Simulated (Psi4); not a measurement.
# F3V (VF3): UB3LYP/6-31G(d) (Cartesian functions)

What is the energy change on altering one bond length of F3V (VF3) at UB3LYP/6-31G* (Cartesian functions)? 

Program for the calculation: Psi4 1.11.

### 1 The molecule

F3V has 4 atoms, charge 0, and is taken as a triplet. SMILES: `[F][V]([F])[F]`. Geometry: a GFN2-xTB relaxation, a rough one for these elements and not checked as a minimum.

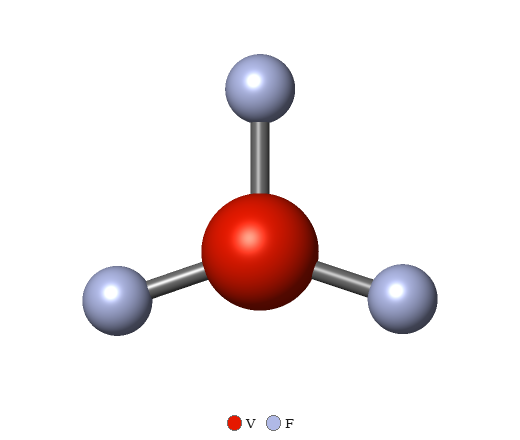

The structure, seen from a chosen angle (vanadium red, fluorine light blue).

### 2 A single-point energy at UB3LYP/6-31G(d) (Cartesian functions)

Contents of job.json:

```json
{
 "schema_name": "qcschema_input",
 "schema_version": 1,
 "molecule": {
  "schema_name": "qcschema_molecule",
  "schema_version": 2,
  "symbols": ["V", "F", "F", "F"],
  "geometry": [0.1621763, -0.2898273, 0.00313695, 3.11719773, 0.26246406, 0.02103265, -1.42177324, 2.54529101, -0.02925296, -1.85760078, -2.51792778, 0.00510226],
  "molecular_charge": 0,
  "molecular_multiplicity": 3,
  "fix_symmetry": "c1"
 },
 "driver": "energy",
 "model": {
  "method": "b3lyp",
  "basis": "6-31G*"
 },
 "keywords": {
  "reference": "uks",
  "puream": false,
  "e_convergence": 1e-09,
  "d_convergence": 1e-08,
  "scf_type": "pk",
  "dft_radial_points": 99,
  "dft_spherical_points": 590,
  "maxiter": 200
 }
}
```

The run is started by

```console
$ psi4 --qcschema job.json -n 1 --memory 1600MB
```

stdout:

```text
Psi4 1.11 release

   => Loading Basis Set <=

    Name: 6-31G*
    Role: ORBITAL
    Keyword: BASIS

         ---------------------------------------------------------
                                   SCF
                              UKS Reference
                        1 Threads,   1525 MiB Core
         ---------------------------------------------------------

  ==> Geometry <==

    Molecular point group: c1
    Full point group: C1

    Geometry (in Bohr), charge = 0, multiplicity = 3:

[... 141 lines left out ...]
   @UKS iter   1: -1243.41424056938536   -8.02533e-01   8.44676e-03 DIIS/ADIIS
[... 4 lines left out ...]
   @UKS iter   6: -1243.58269036569368   -3.15718e-04   5.26840e-05 DIIS
[... 4 lines left out ...]
   @UKS iter  11: -1243.58274761416556   -1.99952e-09   3.69651e-07 DIIS
[... 4 lines left out ...]
   @UKS iter  16: -1243.58274761478287   -2.43290e-11   4.52691e-09 DIIS
[... 12 lines left out ...]
   @S   Expected:                1.000000000E+00
[... 50 lines left out ...]
    One-Electron Energy =               -2207.8274363827977140
[... 4 lines left out ...]
    Total Energy =                      -1243.5827476147826474
[... 10 lines left out ...]
Computation Completed

Properties will be evaluated at   0.000000,   0.000000,   0.000000 [a0]

Properties computed using the SCF density matrix

 Multipole Moments:

 ------------------------------------------------------------------------------------
     Multipole            Electronic (a.u.)      Nuclear  (a.u.)        Total (a.u.)
 ------------------------------------------------------------------------------------

 L = 1.  Multiply by 2.5417464519 to convert [e a0] to [Debye]
 Dipole X            :          0.4799071           -0.1294075            0.3504996
 Dipole Y            :         -0.8558991            0.2312658           -0.6246333
 Dipole Z            :          0.0094908           -0.0024993            0.0069915
 Magnitude           :                                                    0.7162860

 ------------------------------------------------------------------------------------

	total time  =         37 seconds =       0.62 minutes

    Psi4 run time: 0:00:38.01
```

The result, in JSON:

```text
{
 "driver": "energy",
 "model": {
  "method": "b3lyp",
  "basis": "6-31G*"
 },
 "success": true,
 "return_result": -1243.5827476147829,
 "properties": {
  "calcinfo_nbasis": 84,
  "calcinfo_nmo": 84,
  "calcinfo_nalpha": 26,
  "calcinfo_nbeta": 24,
  "calcinfo_natom": 4,
  "nuclear_repulsion_energy": 247.51860373267618,
  "return_energy": -1243.5827476147829,
  "scf_one_electron_energy": -2207.8274363827977,
  "scf_two_electron_energy": 778.7409254682719,
  "scf_xc_energy": -62.01484043293308,
  "scf_dipole_moment": [0.35049955044256276, -0.6246333143287512, 0.006991491173503679],
  "scf_total_energy": -1243.5827476147829,
  "scf_iterations": 16
 }
}
```

It took 41 s on 1 thread of AMD EPYC 7R43 (Zen 3), shared host; peak memory 0.76 GiB.

### 3 The distorted shape at the same level

Contents of f3v.dat:

```
memory 1.6 GB

molecule system {
  0 3
  V      0.756354    -1.353561     0.015372
  F      2.320084    -1.061301     0.024842
  F     -0.752370     1.346910    -0.015480
  F     -0.312466    -2.532621     0.016412
  symmetry c1
}

set globals {
  basis                6-31G*
  reference            uks
  puream               false
  e_convergence        1e-09
  d_convergence        1e-08
  scf_type             pk
  dft_radial_points    99
  dft_spherical_points 590
  maxiter              200
}

E, wfn = energy('b3lyp', return_wfn=True)
oeprop(wfn, 'MULLIKEN_CHARGES', 'QUADRUPOLE', 'MAYER_INDICES')
print_variables()
```

The run is started by

```console
$ psi4 -i f3v.dat -o f3v.out -n 1
```

f3v.out:

```text
Psi4 1.11 release

   => Loading Basis Set <=

    Name: 6-31G*
    Role: ORBITAL
    Keyword: BASIS

         ---------------------------------------------------------
                                   SCF
                              UKS Reference
                        1 Threads,   1525 MiB Core
         ---------------------------------------------------------

  ==> Geometry <==

    Molecular point group: c1
    Full point group: C1

    Geometry (in Angstrom), charge = 0, multiplicity = 3:

[... 143 lines left out ...]
   @UKS iter   3: -1243.07787923949581   -1.46996e+01   1.17844e-02 ADIIS/DIIS
[... 6 lines left out ...]
   @UKS iter  10: -1243.43065352702342   -6.52529e-03   3.11786e-04 ADIIS/DIIS
[... 6 lines left out ...]
   @UKS iter  17: -1243.43108449035071   -6.36624e-09   5.70070e-07 DIIS
[... 14 lines left out ...]
   @S^2 Expected:                2.000000000E+00
[... 52 lines left out ...]
    One-Electron Energy =               -2130.9287782100427648
[... 29 lines left out ...]
 Dipole Y            :         -2.4482319            0.6837063           -1.7645257
[... 98 lines left out ...]
  "SCF TOTAL ENERGY"            =>   -1243.431084491630
[... 5 lines left out ...]
  Array Variable Map:
  ----------------------------------------------------------------------------
  "CURRENT DIPOLE"              =>       0.987280476432 ... 0.020005622566 1 by 3
  "DIPOLE"                      =>       0.987280476432 ... 0.020005622566 1 by 3
  "QUADRUPOLE"                  =>     -25.834853335016 ... -19.839400703144 1 by 6
  "SCF DIPOLE"                  =>       0.987280476432 ... 0.020005622566 1 by 3
  "SCF TOTAL ENERGIES"          =>   -1242.388026062931 ... -1243.431084491630 1 by 22

    Psi4 run time: 0:00:32.62
```

Run time: 35 s. Hardware: 1 thread of AMD EPYC 7R43 (Zen 3), shared host; peak memory 0.72 GiB.

### 4 Outcome

At UB3LYP/6-31G* (Cartesian functions):

| quantity | value |
| --- | --- |
| first shape: total energy | -1243.58275 Eh |
| first shape: dipole moment | 1.82 D |
| first shape: HOMO energy (highest over α and β) | -6.07 eV |
| first shape: LUMO energy (lowest over α and β) | -2.08 eV |
| first shape: ⟨S²⟩ | 2.005 |
| distorted shape: total energy | -1243.43108 Eh |
| distorted shape: dipole moment | 5.14 D |
| distorted shape: HOMO energy (highest over α and β) | -6.36 eV |
| distorted shape: LUMO energy (lowest over α and β) | -4.01 eV |
| distorted shape: ⟨S²⟩ | 2.378 |
| energy change with the V1–F3 bond stretched from 1.719 to 3.094 Å | 4.127 eV |

What this shows: With the V1–F3 bond stretched from 1.719 to 3.094 Å the energy rises by 4.13 eV (398 kJ/mol). The first shape isn't relaxed at this level, so the change isn't measured from a minimum. ⟨S²⟩ (distorted shape) is 2.38 where a pure triplet has 2.00: the reference is spin-contaminated.
